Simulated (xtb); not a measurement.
CH₈NSi₂: frequency calculation (part 1 of 2)

- system: CH₈NSi₂, multiplicity 2, SMILES C[SiH](N)[SiH2]
- method: GFN2-xTB (xtb 6.7.1 later snapshot)

The geometry was optimised with GFN2-xTB.

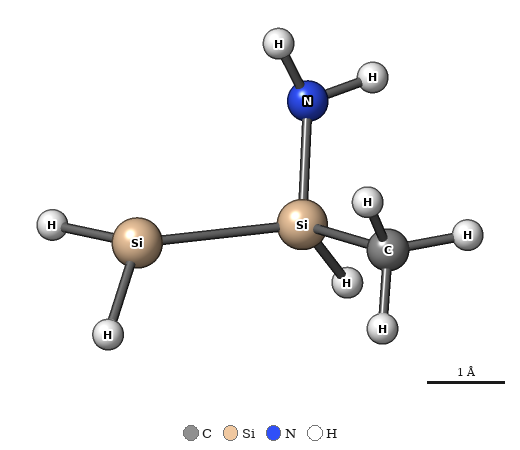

Fig. 1: The structure as given in the input (ball-and-stick view, seen at a tilt).

Input file (coord)
```
$coord
     -0.845198906500      2.553927062909     -1.706101437096  c
     -0.422070329935      0.098227963958      0.912529848321  si
      2.469116154436      0.216487024837      2.450426763063  n
     -0.483713196120     -3.807722552076     -0.889853134825  si
     -2.703064248665      2.412613343310     -2.566814995079  h
     -0.650273656745      4.466443284598     -0.981448160086  h
      0.542937212866      2.319449845366     -3.202518863403  h
     -2.164227741489      0.858200222238      2.960010309830  h
      2.855565146922      1.722107417371      3.548206463381  h
      4.044335160140     -0.300844399040      1.516448523228  h
     -2.527603177993     -4.435980899469     -2.658315534034  h
     -0.115802416917     -6.102908314001      0.617373524915  h
$end
```

File input.inp
```
$hess
   sccacc=100
$end
```

Hardware: 1 thread of Arm Neoverse V1, 24 GiB of memory available, shared host.

Launch command:
```bash
xtb coord --gfn 2 --hess --chrg 0 -u 1 --input input.inp | tee coord.out
```

Log
```
* xtb version 6.7.1
   ID    Z sym.   atoms
    1    6 c      1
    2   14 si     2, 4
    3    7 n      3
    4    1 h      5-12

           -------------------------------------------------
          |                Calculation Setup                |
           -------------------------------------------------

          program call               : xtb coord --gfn 2 --hess --chrg 0 -u 1 --input input.inp
          coordinate file            : coord
          omp threads                :                     1

           -------------------------------------------------
          |                 G F N 2 - x T B                 |
           -------------------------------------------------

      * Hamiltonian:
        H0-scaling (s, p, d)           1.850000    2.230000    2.230000
        zeta-weighting                 0.500000
      * Dispersion:
        s8                             2.700000
        a1                             0.520000
        a2                             5.000000
        s9                             5.000000
      * Repulsion:
        kExp                           1.500000    1.000000
        rExp                           1.000000
      * Coulomb:
        alpha                          2.000000
        third order                    shell-resolved
        anisotropic                    true
        a3                             3.000000
        a5                             4.000000
        cn-shift                       1.200000
        cn-exp                         4.000000
        max-rad                        5.000000

          ...................................................
          :                      SETUP                      :
          :.................................................:
          :  # basis functions                  36          :
          :  # atomic orbitals                  34          :
          :  # shells                           18          :
          :  # electrons                        25          :
          :  max. iterations                   250          :
          :  Hamiltonian                  GFN2-xTB          :
          :  restarted?                      false          :
          :  GBSA solvation                  false          :
          :  PC potential                    false          :
          :  electronic temp.          300.0000000     K    :
          :  accuracy                    1.0000000          :
          :  -> integral cutoff          0.2500000E+02      :
          :  -> integral neglect         0.1000000E-07      :
          :  -> SCF convergence          0.1000000E-05 Eh   :
          :  -> wf. convergence          0.1000000E-03 e    :
          :  Broyden damping             0.4000000          :
          :  net charge                          0          :
          :  unpaired electrons                  1          :
          ...................................................

 iter      E             dE          RMSdq      gap      omega  full diag
   1    -12.6445073 -0.126445E+02  0.476E+00    2.77       0.0  T
   2    -12.6878659 -0.433586E-01  0.310E+00    2.53       1.0  T
   3    -12.6871285  0.737351E-03  0.203E+00    2.57       1.0  T
   4    -12.6866647  0.463769E-03  0.130E+00    2.45       1.0  T
   5    -12.6933772 -0.671249E-02  0.423E-01    2.52       1.0  T
   6    -12.6933438  0.334649E-04  0.234E-01    2.52       1.0  T
   7    -12.6934185 -0.747593E-04  0.941E-02    2.53       1.0  T
   8    -12.6934358 -0.172468E-04  0.358E-02    2.53       1.0  T
   9    -12.6934343  0.152176E-05  0.241E-02    2.53       1.2  T
  10    -12.6934365 -0.221873E-05  0.309E-03    2.54       9.3  T
  11    -12.6934365  0.649844E-08  0.231E-03    2.54      12.5  T
  12    -12.6934365 -0.993741E-08  0.404E-04    2.54      71.5  T
  13    -12.6934365 -0.564917E-10  0.130E-04    2.54     221.9  T

   *** convergence criteria satisfied after 13 iterations ***

         #    Occupation            Energy/Eh            Energy/eV
      -------------------------------------------------------------
         1        2.0000           -0.7383992             -20.0929
       ...           ...                  ...                  ...
         7        2.0000           -0.4562709             -12.4158
         8        2.0000           -0.4382211             -11.9246
         9        2.0000           -0.4139031             -11.2629
        10        2.0000           -0.4030287             -10.9670
        11        2.0000           -0.3758772             -10.2281
        12        2.0000           -0.3597773              -9.7900
        13        1.0000           -0.2753906              -7.4938 (HOMO)
        14                         -0.1822140              -4.9583 (LUMO)
        15                         -0.1646843              -4.4813
        16                         -0.1482550              -4.0342
        17                         -0.1239784              -3.3736
        18                         -0.1135287              -3.0893
       ...                                ...                  ...
        34                          0.9404783              25.5917
      -------------------------------------------------------------
                  HL-Gap            0.0931766 Eh            2.5355 eV
             Fermi-level           -0.2731932 Eh           -7.4340 eV

 SCC (total)                   0 d,  0 h,  0 min,  0.007 sec
 SCC setup                      ...        0 min,  0.000 sec (  1.180%)
 Dispersion                     ...        0 min,  0.000 sec (  0.675%)
 classical contributions        ...        0 min,  0.000 sec (  0.145%)
 integral evaluation            ...        0 min,  0.001 sec ( 12.584%)
 iterations                     ...        0 min,  0.004 sec ( 60.383%)
 molecular gradient             ...        0 min,  0.002 sec ( 23.303%)
 printout                       ...        0 min,  0.000 sec (  1.514%)

         :::::::::::::::::::::::::::::::::::::::::::::::::::::
         ::                     SUMMARY                     ::
         :::::::::::::::::::::::::::::::::::::::::::::::::::::
         :: total energy             -12.541653757890 Eh    ::
         :: gradient norm              0.000092982834 Eh/a0 ::
         :: HOMO-LUMO gap              2.535464184775 eV    ::
         ::.................................................::
         :: SCC energy               -12.693419922764 Eh    ::
         :: -> isotropic ES            0.030708299766 Eh    ::
         :: -> anisotropic ES          0.002206904768 Eh    ::
         :: -> anisotropic XC          0.004119704122 Eh    ::
         :: -> dispersion             -0.007689348691 Eh    ::
         :: repulsion energy           0.151766164874 Eh    ::
         :: add. restraining           0.000000000000 Eh    ::
         :: total charge               0.000000000000 e     ::
         :::::::::::::::::::::::::::::::::::::::::::::::::::::

           -------------------------------------------------
          |                Numerical Hessian                |
           -------------------------------------------------
step length          :   0.00500
SCC accuracy         : 100.00000
Hessian scale factor :   1.00000
frozen atoms in %    :   0.00000    0
RMS gradient         :   0.00009
estimated CPU  time      0.00 min

writing file <hessian>, containing the non-mass-weighted Hessian matrix in atomic units (Eₕ/Bohr²).

 projected vibrational frequencies (cm⁻¹)
eigval :       -0.00    -0.00    -0.00     0.00     0.00     0.00
eigval :      101.38   110.52   142.24   169.31   176.37   211.97
eigval :      394.03   396.82   490.69   516.98   582.63   680.26
eigval :      713.96   796.96   810.01   821.67   857.85   879.98
eigval :     1385.30  1505.35  1508.53  1545.37  2096.12  2199.29
eigval :     2225.41  3020.90  3022.87  3035.75  3472.17  3504.83
           -------------------------------------------------
          |                Property Printout                |
           -------------------------------------------------

    * Orbital Energies and Occupations

         #    Occupation            Energy/Eh            Energy/eV
      -------------------------------------------------------------
         1        2.0000           -0.7383989             -20.0929
         2        2.0000           -0.6265204             -17.0485
         3        2.0000           -0.5719743             -15.5642
         4        2.0000           -0.5451709             -14.8349
         5        2.0000           -0.5026549             -13.6779
         6        2.0000           -0.4579884             -12.4625
         7        2.0000           -0.4562705             -12.4158
         8        2.0000           -0.4382212             -11.9246
         9        2.0000           -0.4139033             -11.2629
        10        2.0000           -0.4030285             -10.9670
        11        2.0000           -0.3758775             -10.2281
        12        2.0000           -0.3597773              -9.7900
        13        1.0000           -0.2753904              -7.4938 (HOMO)
        14                         -0.1822139              -4.9583 (LUMO)
        15                         -0.1646840              -4.4813
        16                         -0.1482548              -4.0342
        17                         -0.1239784              -3.3736
        18                         -0.1135285              -3.0893
        19                         -0.0764151              -2.0794
        20                         -0.0643936              -1.7522
        21                         -0.0331823              -0.9029
        22                          0.0185403               0.5045
        23                          0.0387315               1.0539
        24                          0.1103899               3.0039
       ...                                ...                  ...
        34                          0.9404785              25.5917
      -------------------------------------------------------------
                  HL-Gap            0.0931765 Eh            2.5355 eV
             Fermi-level           -0.2731930 Eh           -7.4340 eV

     #   Z          covCN         q      C6AA      α(0)
     1   6          3.647    -0.199    24.800     7.155
     2  14          3.560     0.393   101.537    19.396
     3   7          2.541    -0.442    31.599     8.348
     4  14          2.787     0.268   184.950    29.859
     5   1          0.925     0.001     3.047     2.730
     6   1          0.925     0.008     2.924     2.674
     7   1          0.925     0.007     2.947     2.685
     8   1          0.914    -0.100     5.573     3.692
     9   1          0.861     0.136     1.500     1.918
    10   1          0.861     0.136     1.497     1.916
    11   1          0.917    -0.109     5.898     3.798
    12   1          0.918    -0.098     5.506     3.670

 Mol. C6AA /au·bohr⁶  :       2348.006798
 Mol. C8AA /au·bohr⁸  :      90781.796221
 Mol. α(0) /au        :         87.842698

Wiberg/Mayer (AO) data.
largest (>0.10) Wiberg bond orders for each atom

 ---------------------------------------------------------------------------
     #   Z sym  total        # sym  WBO       # sym  WBO       # sym  WBO
```

The xtb run behind this (12 atoms in its input) took 0.29 s of wall time on one thread of Arm Neoverse V1. The machine was shared with other jobs.
